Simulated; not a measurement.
# How the conductance of Rh/BeO/Rh changes with thickness, part 3 of 6

How fast does the current through Rh/BeO/Rh fall with each added layer? Both electrodes are Rh fcc(111); the barrier is BeO wurtzite(0001) (whole bilayers). In the first transport cell, after relaxation, the nearest pair of electrode and barrier is Rh–O at 2.14 Å, along the normal, at the lower face and Rh–Be at 2.49 Å, along the normal, at the upper one. All share a net of side 2.709 Å, which strains the lower electrode by +0.0 % and the barrier by +0.0 %, against typed lattice constants near PBE's. The first steps treat the bulk electrodes alone.

PBE DFT, plane waves, PAW files (the session's first sound run).

So far. Step 3 (Relaxation): The largest force component on a free atom ends at 0.027 eV/Å. The work functions of the outer faces are 5.12 and 5.17 eV.

### Step 4. T(E) of the junction

This step: PBE DFT, plane waves, PAW files; ballistic transmission by layer matching between semi-infinite leads.

System of this step: Rh/BeO/Rh. The cell holds 24 atoms: 16 Rh, 4 O and 4 Be. Cell: a = 2.709 Å, b = 2.709 Å, c = 56.651 Å, α = 90.0°, β = 90.0°, γ = 120.0°. Regions: left electrode, 8 atoms (8 Rh); barrier, 8 atoms (4 O and 4 Be); right electrode, 8 atoms (8 Rh). Vacuum lies along c.

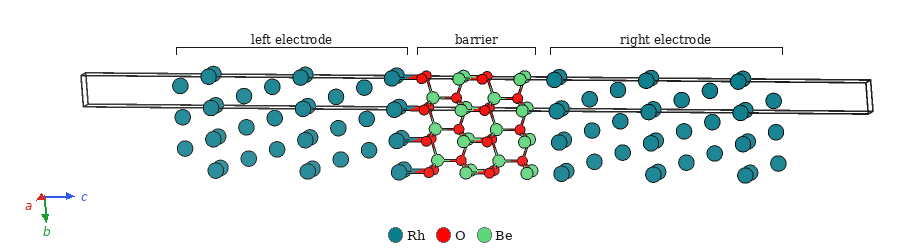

The cell of this step (rhodium blue, oxygen red, beryllium green). Bonds to atoms that aren't drawn are left out. 1×3×1 cells are drawn. Some periodic images of atoms are drawn too.

The relaxed core is set between ideal electrode layers (this cell holds 8 atomic planes between the electrodes; where that differs from the relaxed slab, whole periods were copied in or cut out without a new relaxation), which the solver continues as semi-infinite leads. A wide energy window on a coarse mesh (18×18) shows where the Fermi level lies against the barrier's bands; the projected density of states shows how far the metals' states reach in.

Input file input.yaml:

```yaml
crystal:
  lattice:
    - [2.709, 0.0, 0.0]
    - [-1.3545, 2.3460628189, 0.0]
    - [0.0, 0.0, 56.6513745088]
  atoms:
    - { symbol: Rh, position: [0.66666667, 0.33333333, 0.1235627566] }
    - { symbol: Rh, position: [0.0, 0.0, 0.162624899] }
    - { symbol: Rh, position: [0.33333333, 0.66666667, 0.2016870414] }
    - { symbol: Rh, position: [0.66666667, 0.33333333, 0.2407491839] }
    - { symbol: Rh, position: [0.0, 0.0, 0.2798113263] }
    - { symbol: Rh, position: [0.33333333, 0.66666667, 0.3188734687] }
    - { symbol: Rh, position: [0.66666667, 0.33333333, 0.3579356111] }
    - { symbol: Rh, position: [0.0, 0.0, 0.3961840448] }
    - { symbol: O, position: [0.0, 0.0, 0.4340180554] }
    - { symbol: Be, position: [0.33333333, 0.66666667, 0.442250744] }
    - { symbol: O, position: [0.33333333, 0.66666667, 0.4724080146] }
    - { symbol: Be, position: [0.0, 0.0, 0.481379154] }
    - { symbol: O, position: [0.0, 0.0, 0.5112725932] }
    - { symbol: Be, position: [0.33333333, 0.66666667, 0.52025165] }
    - { symbol: O, position: [0.33333333, 0.66666667, 0.5502656433] }
    - { symbol: Be, position: [0.0, 0.0, 0.5592008749] }
    - { symbol: Rh, position: [0.0, 0.0, 0.6031159439] }
    - { symbol: Rh, position: [0.33333333, 0.66666667, 0.6420643889] }
    - { symbol: Rh, position: [0.66666667, 0.33333333, 0.6811265313] }
    - { symbol: Rh, position: [0.0, 0.0, 0.7201886737] }
    - { symbol: Rh, position: [0.33333333, 0.66666667, 0.7592508161] }
    - { symbol: Rh, position: [0.66666667, 0.33333333, 0.7983129586] }
    - { symbol: Rh, position: [0.0, 0.0, 0.837375101] }
    - { symbol: Rh, position: [0.33333333, 0.66666667, 0.8764372434] }
kpoints:
  mp_grid: { grid: [12, 12, 1] }
scf:
  occupations: { method: fermi_dirac, width: 0.1 }
  max_iter: 150
hamiltonian:
  xc: pbe
output:
  transmission:
    kmesh: [18, 18]
    e_range: [-2, 3]
    de: 0.1
    leads: [[3, 4], [20, 21]]
  dos: { projected: true, e_range: [-6, 5], de: 0.05 }
  write_potential: true
  write_density: true
  volumetric_format: npy
  elf: true
```

Command:

```bash
dft run input.yaml --threads 4 --pin off --max-ram 10240MiB --backend cpu --events-out ev --progress --plain --runs-dir out
```

Numbers of over 12 decimals in the logs are rounded to 6 here.

Log:

```text
[...]
Crystal: 24 atoms, lattice volume = 360.047 Å³
Basis set: ecut = 420 eV, 7107 PW (Γ)
Bands: 183, of which v1, the nominal top of the filled ones, is band 152 counted from 1 (151 counted from 0)
Symmetry: 6 space group operations
[...]
k-points: 19 of 144 (time reversal used)
[...]
SCF iter   1: F=—  HF=-105098.269968 eV  |F-HF|=—  |Δ(HF+E_count)|=         —  Δρ=7.27e-2  dr2=2.81e3  ethr=1.77e-3  ⟨swp⟩=7.1  Hψ=14314  notcnv=0  defer=88
[...]
SCF iter  10: F=-105095.727553 eV  HF=-105095.727553 eV  |F-HF|=3.83e-8  |Δ(HF+E_count)|=   3.87e-8  Δρ=1.93e-6  dr2=4.56e-8  ethr=3.29e-11  ⟨swp⟩=12.2  Hψ=11458  notcnv=0
SCF 1 converged in 10 iterations: F = -105095.727553 eV  dr2 = 4.56e-8
[...]
transmission: 194 of 1924 steps passed
transmission: 386 of 1924 steps passed
[...]
transmission: 1924 of 1924 steps passed
WARN: The output density's exchange-correlation potential varies sharply where the density is thin. Do not read a vacuum level from v_tot or v_xc, or from such a field of the output density. On a cell that repeats whose density bears no net charge and no dipole along the vacuum's axis use v_es (v_loc + v_h of the components); under efield.dipole_correction with no amplitude use v_es + v_field, which holds any externa [...]
SCF converged after 10 iterations
Free energy (F): -105095.727553 eV
[...]
Internal energy: -105094.944527 eV  (E = F + TS)
E sigma→0 (E₀):  -105095.336040 eV
Entropy (-TS):   -0.783025 eV (-32.626 meV/atom)
Fermi energy:    13.787345 eV
[...]
--- Band table (eV; the first three rows and the last of 19) ---
  k-point 0: bands = [... 148 lower, 12.8262, 12.8262, 12.8780, 12.8780, 13.0233, 13.0233, 13.0819, 13.0819, ... 27 higher]
  k-point 1: bands = [... 148 lower, 12.7470, 12.7526, 12.9119, 12.9191, 12.9390, 12.9475, 12.9938, 13.0780, ... 27 higher]
  k-point 2: bands = [... 148 lower, 12.4566, 12.6208, 12.6264, 12.6645, 12.7487, 12.9130, 12.9555, 13.0140, ... 27 higher]
  k-point 18: bands = [... 148 lower, 13.8930, 13.8948, 13.9134, 13.9228, 13.9645, 14.1173, 14.1226, 14.1252, ... 27 higher]
--- Transmission ---
  basis      : 55 plane waves across, 52 finite elements along
  points     : 37, standing for a mesh of 18 x 18
  energies   : 51 from -2.000000 to 3.000000 eV about the Fermi level, 0.100000 eV apart; the leads are filled to 0.000000 eV, and channels, transmission and decay are at 0.000000 eV
  crystal 0  : Rh1, at the sites [3, 4], period 2.2129 Å, over 15.49 Å; its Hamiltonian steps by up to 13.9 meV
    offset         : up to 0.0000 Å between an atom of the period and one for which it stands
    channels       : 1.740741e0 a spin
    conductance    : none, the energies end too early or step too widely for 300 K: set another output.transmission.e_range or a lower de, or, where they end at an eighth of basis.ecutwfc, a higher one
[...]
channels       : 1.740741e0 a spin
[...]
junction   : crystal 0 to crystal 1, 14.05 to 40.39 Å
    transmission   : 1.131374e-4 a spin
[...]
```

It took 2 min on 4 threads of Arm Neoverse V1, shared host; peak memory 2.2 GiB.

In the SCF lines HF is the Harris–Foulkes energy and dr2 the Hartree energy of the density residual, in eV; the loop may stop once dr2 is under the threshold and the program's other checks hold. Hψ counts applications of the Hamiltonian.

Numbers from this step:

* free energy: -105095.7276 eV
* Fermi energy: 13.79 eV
* level to which the leads are filled: 0 eV from the Fermi level
* transmission at the Fermi level (a spin, zone mean): 1.13e-4
* channels of the lower lead: 1.741
* channels of the upper lead: 1.741
* potential step in the lower lead: 13.9 meV
* potential step in the upper lead: 6.3 meV

One spin. Table of transmission, zone mean by energy, zero at the Fermi level:

| energy (eV) | transmission, zone mean |
| --- | --- |
| -2.00 | 0.00302 |
| -1.70 | 0.00195 |
| -1.60 | 0.00390 |
| -1.40 | 9.0e-4 |
| -1.10 | 7.4e-4 |
| -0.80 | 2.6e-4 |
| -0.50 | 2.5e-4 |
| -0.20 | 1.4e-4 |
| 0.00 | 1.1e-4 |
| 0.10 | 9.5e-5 |
| 0.40 | 9.1e-5 |
| 0.60 | 8.0e-5 |
| 0.90 | 7.2e-5 |
| 1.20 | 7.1e-5 |
| 1.50 | 6.2e-5 |
| 1.80 | 4.9e-5 |
| 2.10 | 7.5e-5 |
| 2.40 | 1.0e-4 |
| 2.70 | 5.1e-5 |
| 3.00 | 8.0e-5 |

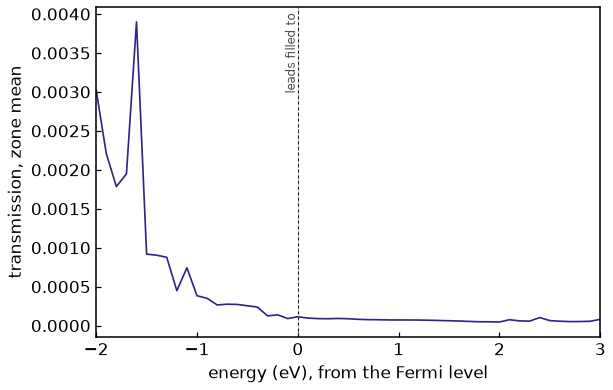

Transmission, zone mean against energy.

One spin. The open channels, zone mean by energy, zero at the Fermi level:

| energy (eV) | lower lead | upper lead |
| --- | --- | --- |
| -2.00 | 1.83 | 1.83 |
| -1.70 | 1.72 | 1.72 |
| -1.40 | 1.86 | 1.86 |
| -1.10 | 1.94 | 1.94 |
| -0.80 | 1.69 | 1.69 |
| -0.50 | 1.78 | 1.78 |
| -0.20 | 1.69 | 1.69 |
| 0.00 | 1.74 | 1.74 |
| 0.10 | 1.94 | 1.96 |
| 0.40 | 2 | 2.07 |
| 0.60 | 1.41 | 1.45 |
| 0.90 | 0.769 | 0.769 |
| 1.20 | 0.583 | 0.583 |
| 1.50 | 0.620 | 0.620 |
| 1.80 | 0.676 | 0.676 |
| 2.10 | 0.731 | 0.731 |
| 2.40 | 0.731 | 0.731 |
| 2.70 | 0.769 | 0.769 |
| 3.00 | 0.787 | 0.787 |

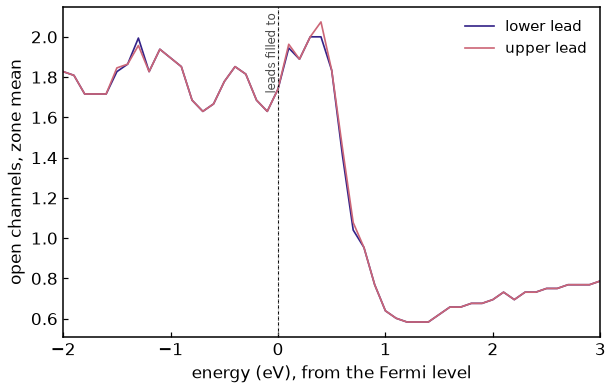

Open channels, zone mean, plotted against energy.

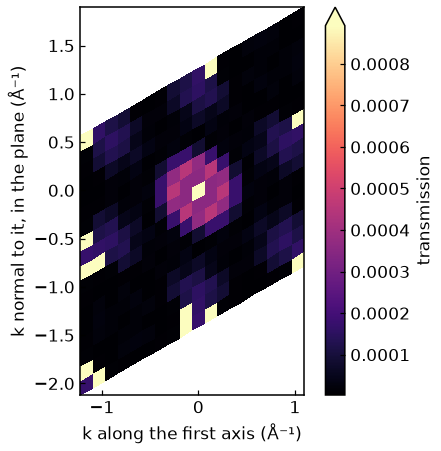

Transmission over k1 and k2. At 0.0000 eV from the Fermi level.

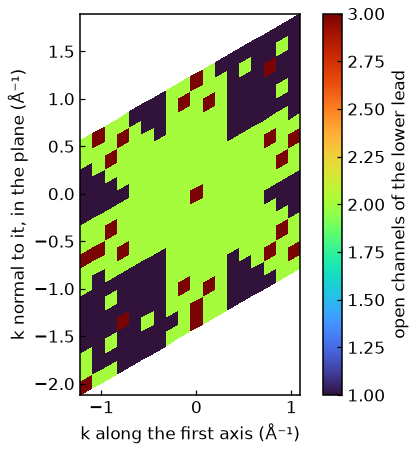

Open channels of the lower lead over k1 and k2. At 0.0000 eV from the Fermi level.

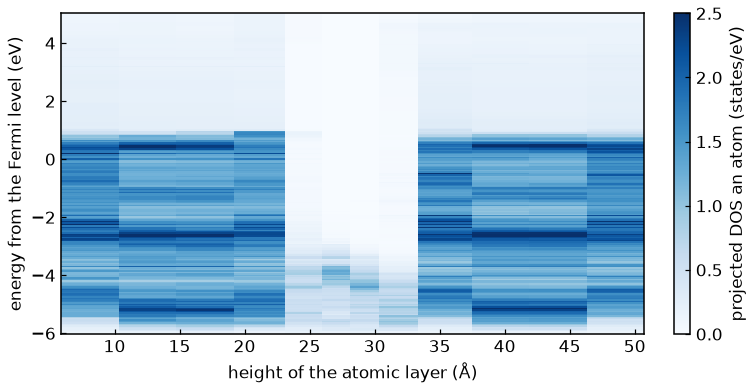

Projected DOS an atom over height of the atomic layer and energy from the Fermi level. Layers: Rh Rh Rh Rh Rh Rh Rh Rh O Be O Be O Be O Be Rh Rh Rh Rh Rh Rh Rh Rh; projections on atoms miss part of the total, and the computed bands can run out at the top of the range; a column is the mean of 2 neighbouring layers, the last of those left over.

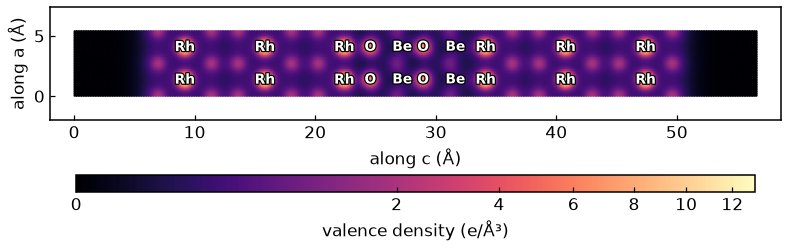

Valence density in the ca plane at fractional y = 0.000, with atoms of Rh and O and Be within 0.2 Å of it. It is the smooth field of the valence electrons, not physical close to the nuclei. The map starts off the cell's origin, so that atoms lie inside it. The colour scale is stretched toward low values.

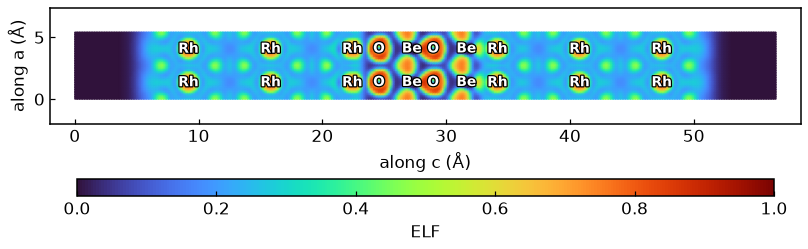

ELF in the ca plane at fractional y = 0.000, with atoms of Rh and O and Be within 0.2 Å of it. It is the smooth field of the valence electrons, not physical close to the nuclei. The map starts off the cell's origin, so that atoms lie inside it.

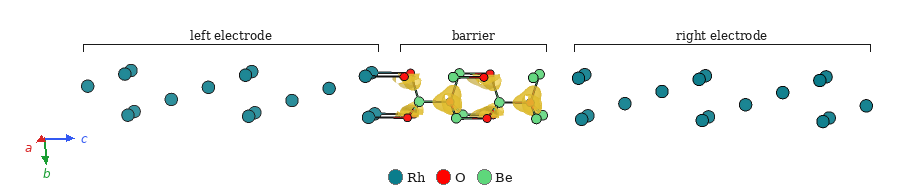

Surface of ELF = 0.8. Bonds to atoms that aren't drawn are left out.

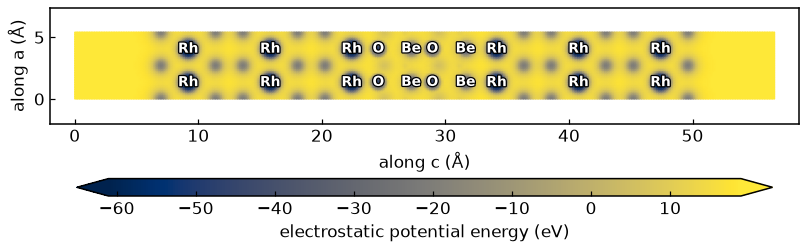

Electrostatic potential energy in the ca plane at fractional y = 0.000, with atoms of Rh and O and Be within 0.2 Å of it. With pseudopotentials it is smooth inside the atoms' cores, unlike the true potential. The map starts off the cell's origin, so that atoms lie inside it.

At the Fermi level the transmission is 1.1e-4, as a zone mean for one spin on this coarse mesh. At the Fermi level the layers of this cell's barrier hold from 9.5e-5 to 0.12 states an eV and atom. In the worse lead the potential repeats within 14 meV, which the program lets pass.

[end of part 3 of 6]

[Logs are printed without paths, hosts, clocks, repeated set-up lines and the standing remarks that a program may print on its own settings, such as how far it seeks lower states.]

[Hosts, paths, dates, database ids (printed as entryN), source tags and the programs' standing remarks are cut or masked in the printed files.]
